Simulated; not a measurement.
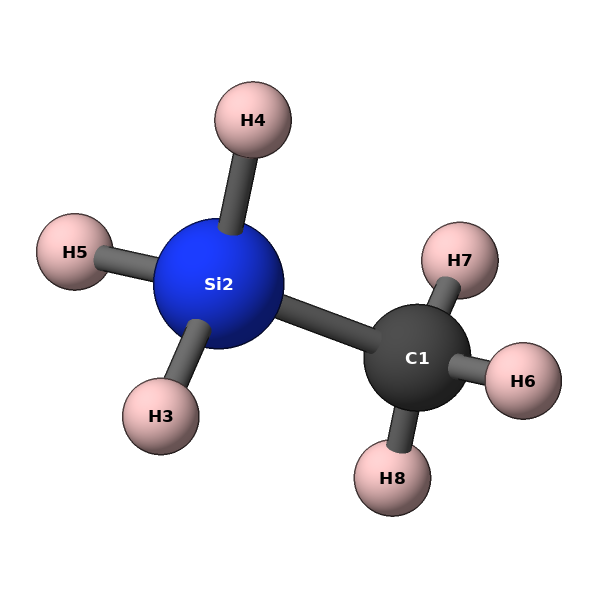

The questions are on Mulliken charges. The computed structure is the end point of a PBE0-D4/def2-TZVP optimisation. Method: RKS PBE0-D4/def2-TZVP.

List the Mulliken charges.

| atom | value (e) |
| --- | --- |
| C1 | −0.50 |
| Si2 | 0.16 |
| H3 | −0.03 |
| H4 | −0.03 |
| H5 | −0.03 |
| H6 | 0.14 |
| H7 | 0.14 |
| H8 | 0.14 |

Mulliken values depend strongly on the basis set and can even reverse the polarity of a bond.

Run time: the PBE0-D4/def2-TZVP relaxation behind this (8 atoms in its input) took 1.8 s on 8 threads of Arm Neoverse V2. The host was shared with other jobs. The program was a development build.
